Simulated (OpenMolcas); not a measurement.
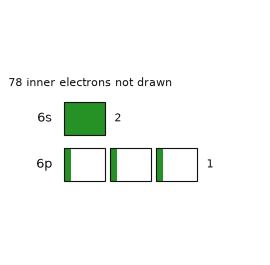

The outer shells of the leading configuration of the lowest level: a box for each of the 2l + 1 orbitals, shaded by the share of the shell that is filled, with the electron count at the right.

## Run report: Rn⁵⁺, multiconfigurational calculation (part 1 of 2)

- system: Rn⁵⁺.
- method: state-averaged RASSCF, active space 3 electrons in the shells 6s 6p 6d; RAS3 6d with at most 2 electrons, basis ANO-RCC, DKH2 scalar Hamiltonian, spin-orbit coupling by RASSI with atomic mean-field integrals (OpenMolcas)

### Input
```
&GATEWAY
Coord
1

Rn 0.0 0.0 0.0
Basis=ANO-RCC
Group=XYZ
NoMove
AngMom=0.0 0.0 0.0
AMFI
&SEWARD
&RASSCF
FileOrb=start.orb
Symmetry=2
Spin=4
nActEl=3 0 0
Inactive=20 19
Ras2=1 3
CIRoot=1 1 1
SDav=1
CIMx=300
Iter=120 100
PrWF=0.3
OrbListing=Nothing
MaxOrb=0
Atom
>>> COPY $Project.JobIph JOBPRE
&RASSCF
FileOrb=start.orb
Symmetry=2
Spin=4
nActEl=3 0 2
Inactive=20 19
Ras2=1 3
Ras3=5 0
CIRoot=1 1 1
SDav=46
CIMx=300
Iter=120 100
PrWF=0.3
OrbListing=Nothing
MaxOrb=0
Thrs=2.0e-7 1.0e-1 5.0e-4
Atom
>>> COPY $Project.JobIph JOB001
&RASSCF
FileOrb=start.orb
Symmetry=2
Spin=2
nActEl=3 0 2
Inactive=20 19
Ras2=1 3
Ras3=5 0
CIRoot=11 11 1
SDav=116
CIMx=300
Iter=120 100
PrWF=0.3
OrbListing=Nothing
MaxOrb=0
Thrs=2.0e-7 1.0e-1 5.0e-4
Atom
>>> COPY $Project.JobIph JOB002
&RASSCF
FileOrb=start.orb
Symmetry=1
Spin=4
nActEl=3 0 2
Inactive=20 19
Ras2=1 3
Ras3=5 0
CIRoot=3 3 1
SDav=28
CIMx=300
Iter=120 100
PrWF=0.3
OrbListing=Nothing
MaxOrb=0
Thrs=2.0e-7 1.0e-1 5.0e-4
Atom
>>> COPY $Project.JobIph JOB003
&RASSCF
FileOrb=start.orb
Symmetry=1
Spin=2
nActEl=3 0 2
Inactive=20 19
Ras2=1 3
Ras3=5 0
CIRoot=9 9 1
SDav=84
CIMx=300
Iter=120 100
PrWF=0.3
OrbListing=Nothing
MaxOrb=0
Thrs=2.0e-7 1.0e-1 5.0e-4
Atom
>>> COPY $Project.JobIph JOB004
&RASSI
NrOfJobIphs=4 1 11 3 9
1
1 2 3 4 5 6 7 8 9 10 11
1 2 3
1 2 3 4 5 6 7 8 9
IphNames
JOB001
JOB002
JOB003
JOB004
EJob
SpinOrbit
DIPRint=1.0
SOCoupling=1000.0
Subsets=2
MEES
Property=10
'ANGMOM' 1 'ANGMOM' 2 'ANGMOM' 3 'MLTPL  1' 1 'MLTPL  1' 2 'MLTPL  1' 3
'AMFI' 1 'AMFI' 2 'AMFI' 3 'MLTPL  2' 6
SOProperty=3
'ANGMOM' 1 'ANGMOM' 2 'ANGMOM' 3
```

The file start.orb holds starting orbitals from an earlier step. A driver script formed the levels outside the program, from RASSI's spin-orbit matrix and the active-space energies, averaged over the components of each term or state.

Command:
```bash
OMP_NUM_THREADS=1 MOLCAS_MEM=2252 MOLCAS_PROJECT=a pymolcas a.inp > a.log  # once for each step of the input, in one work folder
```

### Output (extracts)
```
--- SEWARD ---
Basis set label: RN.ANO-RCC.........

      Electronic valence basis set:
      ------------------
      Associated Effective Charge  86.000000 au
      Associated Actual Charge     86.000000 au
      Nuclear Model: Point charge

      Shell  nPrim  nBasis  Cartesian Spherical Contaminant
         s      25      11        X
         p      22      10        X
         d      16       9                 X
         f      12       6                 X
         g       4       4                 X
                  Relativistic Douglas-Kroll-Hess integrals:
                    - DKH order of Hamiltonian: 2
                    - DKH order of Properties : 0
                  Atomic mean-field integrals
--- RASSCF ---
Wave function specifications:
      -----------------------------

      Number of closed shell electrons          78
      Number of electrons in active shells       3
      Max number of holes in RAS1 space          0
      Max nr of electrons in RAS3 space          2
      Number of inactive orbitals               39
      Number of active orbitals                  9
      Number of secondary orbitals             116
      Spin quantum number                      1.5
      State symmetry                             2
Orbital specifications:
      -----------------------

      Symmetry species                           1   2
                                                ag  au
      Frozen orbitals                            0   0
      Inactive orbitals                         20  19
      Active orbitals                            6   3
      RAS1 orbitals                              0   0
      RAS2 orbitals                              1   3
      RAS3 orbitals                              5   0
      Secondary orbitals                        66  50
      Deleted orbitals                           0   0
      Number of basis functions                 92  72
      Number of CSFs                            46
      Number of root(s) required                 1
      Iter CI   SX   CI       RASSCF       Energy    max ROT     max BLB   max BLB  Level Ln srch  Step   QN
          iter iter root      energy       change     param      element    value   shift minimum  type update
 Nr of preliminary CI iterations:   1
 ###############################################################################
 ###############################################################################
 ###                                                                         ###
 ###                                                                         ###
 ###    WARNING: Problems in orbital optimization.                           ###
 ###                                                                         ###
 ###                                                                         ###
 ###############################################################################
 ###############################################################################
  Warning: In symmetry  1, orbital p=  21 has diagonal density matrix element D(p,p) close to zero. D(p,p)=  8.748283E-21
      Total energies have been shifted. Add               -23000.00 au
        ...
 ###############################################################################
 ###############################################################################
  Warning: In symmetry  1, orbital p=  21 has diagonal density matrix element D(p,p) close to zero. D(p,p)=  8.734104E-21
        4   1    3    1  -526.60385452   -3.64E-12   4.60E-07   11  50 1  1.63E-06   0.50   0.00    SX    NO
      Convergence after  4 iterations
        5   1    3    1  -526.60385452    3.27E-11   4.60E-07   14  39 2  9.33E-07   0.50   0.00    SX    NO
      Natural orbitals and occupation numbers for root  1
      sym 1:   0.000000   0.002758   0.002758   0.002758   0.002758   0.002758
      sym 2:   0.995404   0.995404   0.995404
::    RASSCF root number  1 Total energy: -23526.60385452
--- RASSCF ---
Wave function specifications:
      -----------------------------

      Number of closed shell electrons          78
      Number of electrons in active shells       3
      Max number of holes in RAS1 space          0
      Max nr of electrons in RAS3 space          2
      Number of inactive orbitals               39
      Number of active orbitals                  9
      Number of secondary orbitals             116
      Spin quantum number                      0.5
      State symmetry                             2
Orbital specifications:
      -----------------------

      Symmetry species                           1   2
                                                ag  au
      Frozen orbitals                            0   0
      Inactive orbitals                         20  19
      Active orbitals                            6   3
      RAS1 orbitals                              0   0
      RAS2 orbitals                              1   3
      RAS3 orbitals                              5   0
      Secondary orbitals                        66  50
      Deleted orbitals                           0   0
      Number of basis functions                 92  72
      Number of CSFs                           116
      Number of root(s) required                11
      Iter CI   SX   CI       RASSCF       Energy    max ROT     max BLB   max BLB  Level Ln srch  Step   QN
          iter iter root      energy       change     param      element    value   shift minimum  type update
 Nr of preliminary CI iterations:   1
      Total energies have been shifted. Add               -23000.00 au
        1   1   20    0  -526.90845396    0.00E+00  -2.38E-01*  21  27 1  1.63E-01*  0.00   0.00    SX    NO
        2   1   19    0  -526.94188411   -3.34E-02* -1.38E-01*  21  27 1 -1.22E-01*  0.00   0.00    SX    NO
        3   1   19    0  -526.95552457   -1.36E-02*  7.13E-02   21  27 1  7.03E-02*  0.00   0.00    SX    NO
        4   1   18    0  -526.95925156   -3.73E-03*  3.16E-02   21  27 1 -3.17E-02*  0.00   0.00    SX    NO
        5   1   18    0  -526.96005712   -8.06E-04*  9.62E-03   21  27 1  1.55E-02*  0.00   0.69    QN   YES
        6   1   16    0  -526.96029780   -2.41E-04*  1.83E-03   21  27 1  1.03E-03*  0.00   1.04    QN   YES
        7   1   13    0  -526.96030182   -4.02E-06*  7.15E-04   14  39 2  5.17E-04*  0.00   0.91    QN   YES
        8   1   10    0  -526.96030243   -6.13E-07*  6.10E-05   21  27 1 -9.47E-05   0.00   0.96    QN   YES
        9   1    8    0  -526.96030244   -1.04E-08   5.79E-06   21  29 1 -9.99E-06   0.00   0.99    QN   YES
      Convergence after  9 iterations
       10   1    8    0  -526.96030244   -1.46E-10   5.79E-06   21  29 1  2.69E-06   0.00   0.99    QN   YES
      Natural orbitals and occupation numbers for root  1
      sym 1:   1.971078   0.002719   0.000078   0.000078   0.002719   0.003600
      sym 2:   0.994829   0.012448   0.012448
      Natural orbitals and occupation numbers for root  2
      sym 1:   1.971078   0.000078   0.002719   0.003600   0.002719   0.000078
      sym 2:   0.012448   0.012448   0.994829
      Natural orbitals and occupation numbers for root  3
      sym 1:   1.971078   0.002719   0.002719   0.003600   0.000078   0.000078
      sym 2:   0.012448   0.994829   0.012448
::    RASSCF root number  1 Total energy: -23527.86952147
::    RASSCF root number  2 Total energy: -23527.86952146
::    RASSCF root number  3 Total energy: -23527.86952146
::    RASSCF root number  4 Total energy: -23526.66359221
::    RASSCF root number  5 Total energy: -23526.66359221
::    RASSCF root number  6 Total energy: -23526.66359220
::    RASSCF root number  7 Total energy: -23526.66359220
::    RASSCF root number  8 Total energy: -23526.66359220
::    RASSCF root number  9 Total energy: -23526.54560048
::    RASSCF root number 10 Total energy: -23526.54560048
::    RASSCF root number 11 Total energy: -23526.54560048
--- RASSCF ---
Wave function specifications:
      -----------------------------

      Number of closed shell electrons          78
      Number of electrons in active shells       3
      Max number of holes in RAS1 space          0
      Max nr of electrons in RAS3 space          2
      Number of inactive orbitals               39
      Number of active orbitals                  9
      Number of secondary orbitals             116
      Spin quantum number                      1.5
      State symmetry                             1
Orbital specifications:
      -----------------------

      Symmetry species                           1   2
                                                ag  au
      Frozen orbitals                            0   0
      Inactive orbitals                         20  19
      Active orbitals                            6   3
      RAS1 orbitals                              0   0
      RAS2 orbitals                              1   3
      RAS3 orbitals                              5   0
      Secondary orbitals                        66  50
      Deleted orbitals                           0   0
      Number of basis functions                 92  72
      Number of CSFs                            28
      Number of root(s) required                 3
      Iter CI   SX   CI       RASSCF       Energy    max ROT     max BLB   max BLB  Level Ln srch  Step   QN
          iter iter root      energy       change     param      element    value   shift minimum  type update
 Nr of preliminary CI iterations:   1
      Total energies have been shifted. Add               -23000.00 au
        1   1    2    0  -527.35860790    0.00E+00   6.51E-07   11  55 1 -5.47E-07   0.00   0.00    SX    NO
        2   1    2    0  -527.35860790   -8.37E-11   4.86E-07   15  31 1 -2.17E-07   0.00   0.00    SX    NO
        3   1    2    0  -527.35860790   -3.64E-11  -3.23E-07   21  31 1  1.32E-07   0.00   0.00    SX    NO
        4   1    2    0  -527.35860790    2.55E-11  -2.10E-07   17  50 1  7.50E-08   0.00   0.00    SX    NO
      Convergence after  4 iterations
        5   1    2    0  -527.35860790    1.09E-11  -2.10E-07   17  50 1 -7.21E-08   0.00   0.00    SX    NO
      Natural orbitals and occupation numbers for root  1
      sym 1:   0.998801   0.001769   0.001041   0.000002   0.001041   0.001769
      sym 2:   0.997191   0.997191   0.001197
      Natural orbitals and occupation numbers for root  2
      sym 1:   0.998801   0.001041   0.001041   0.000002   0.001769   0.001769
      sym 2:   0.997191   0.001197   0.997191
      Natural orbitals and occupation numbers for root  3
      sym 1:   0.998801   0.001041   0.001769   0.001769   0.001041   0.000002
      sym 2:   0.001197   0.997191   0.997191
::    RASSCF root number  1 Total energy: -23527.35860790
::    RASSCF root number  2 Total energy: -23527.35860790
::    RASSCF root number  3 Total energy: -23527.35860789
--- RASSCF ---
Wave function specifications:
      -----------------------------

      Number of closed shell electrons          78
      Number of electrons in active shells       3
      Max number of holes in RAS1 space          0
      Max nr of electrons in RAS3 space          2
      Number of inactive orbitals               39
      Number of active orbitals                  9
      Number of secondary orbitals             116
      Spin quantum number                      0.5
      State symmetry                             1
Orbital specifications:
      -----------------------

      Symmetry species                           1   2
                                                ag  au
      Frozen orbitals                            0   0
      Inactive orbitals                         20  19
      Active orbitals                            6   3
      RAS1 orbitals                              0   0
      RAS2 orbitals                              1   3
      RAS3 orbitals                              5   0
      Secondary orbitals                        66  50
      Deleted orbitals                           0   0
      Number of basis functions                 92  72
      Number of CSFs                            84
      Number of root(s) required                 9
      Iter CI   SX   CI       RASSCF       Energy    max ROT     max BLB   max BLB  Level Ln srch  Step   QN
          iter iter root      energy       change     param      element    value   shift minimum  type update
 Nr of preliminary CI iterations:   1
      Total energies have been shifted. Add               -23000.00 au
        1   1   18    0  -527.17606109    0.00E+00  -1.59E-01*  21  28 1 -2.51E-02*  0.00   0.00    SX    NO
        2   1   17    0  -527.18237789   -6.32E-03*  4.53E-02   19  24 1  4.49E-03*  0.00   0.00    SX    NO
        3   1   15    0  -527.18288857   -5.11E-04*  9.47E-03   19  26 2 -2.68E-03*  0.00   0.00    SX    NO
        4   1   15    0  -527.18291685   -2.83E-05*  1.62E-03   14  39 2  1.27E-03*  0.00   0.00    SX    NO
        5   1   15    0  -527.18291878   -1.92E-06*  3.40E-04   14  39 2 -8.25E-04*  0.00   0.68    QN   YES
        6   1   10    0  -527.18291958   -8.04E-07* -8.10E-05   19  26 2 -4.47E-05   0.00   1.04    QN   YES
        7   1    6    0  -527.18291958   -2.73E-09  -5.52E-06    9  35 2 -2.08E-06   0.00   1.03    QN   YES
      Convergence after  7 iterations
        8   1    6    0  -527.18291958   -3.27E-11  -5.52E-06   11  55 1  4.63E-07   0.00   1.03    QN   YES
      Natural orbitals and occupation numbers for root  1
      sym 1:   1.203948   0.003352   0.000687   0.000687   0.003356   0.215473
      sym 2:   1.044313   0.264618   0.263566
      Natural orbitals and occupation numbers for root  2
      sym 1:   1.203925   0.215604   0.001577   0.000580   0.001575   0.004243
      sym 2:   0.784671   0.004018   0.783809
      Natural orbitals and occupation numbers for root  3
      sym 1:   1.203925   0.001577   0.001575   0.000580   0.215604   0.004243
      sym 2:   0.784472   0.784007   0.004018
::    RASSCF root number  1 Total energy: -23527.25526673
::    RASSCF root number  2 Total energy: -23527.25526673
::    RASSCF root number  3 Total energy: -23527.25526673
::    RASSCF root number  4 Total energy: -23527.25526672
::    RASSCF root number  5 Total energy: -23527.25526672
::    RASSCF root number  6 Total energy: -23527.12287411
::    RASSCF root number  7 Total energy: -23527.08235618
::    RASSCF root number  8 Total energy: -23527.08235618
::    RASSCF root number  9 Total energy: -23527.08235617
--- RASSI ---
SPIN-FREE ENERGIES:
  (Shifted by EMIN (a.u.) =     -23527.8695214677)

 SF State       Relative EMIN(au)   Rel lowest level(eV)    D:o, cm**(-1)      L_eff

     2             0.0000000000        0.0000000000              0.0000         1.0
     3             0.0000000048        0.0000001318              0.0011         1.0
     4             0.0000000048        0.0000001318              0.0011         1.0
    13             0.5109135698       13.9026664869         112132.5674         1.0
    14             0.5109135698       13.9026664869         112132.5674         1.0
    15             0.5109135745       13.9026666140         112132.5684         1.0
    16             0.6142547393       16.7147229656         134813.3325         2.0
    17             0.6142547405       16.7147229979         134813.3327         2.0
    18             0.6142547405       16.7147229979         134813.3327         2.0
    19             0.6142547442       16.7147230968         134813.3335         2.0
    20             0.6142547442       16.7147230968         134813.3335         2.0
    21             0.7466473627       20.3173097756         163870.1547         0.0
    22             0.7871652918       21.4198587951         172762.8122         1.0
    23             0.7871652918       21.4198587951         172762.8122         1.0
    24             0.7871652968       21.4198589310         172762.8133         1.0
     5             1.2059292619       32.8150069312         264670.8802         2.0
     6             1.2059292619       32.8150069312         264670.8802         2.0
     9             1.2059292631       32.8150069643         264670.8805         2.0
     7             1.2059292631       32.8150069643         264670.8805         2.0
     8             1.2059292631       32.8150069643         264670.8805         2.0
     1             1.2656669507       34.4405522541         277781.7874         0.0
    12             1.3239209902       36.0257254240         290567.0713         1.0
    10             1.3239209902       36.0257254240         290567.0713         1.0
    11             1.3239209902       36.0257254240         290567.0713         1.0
     Dipole printing threshold changed to   1.00000000E+00
```

(Continued in part 2.) Outcome of the run: converged.

Time and hardware: the OpenMolcas run behind this took 2.6 min (wall time) on one thread of Intel Xeon Platinum 8375C (Ice Lake). The host was shared with other jobs, which can slow a run.
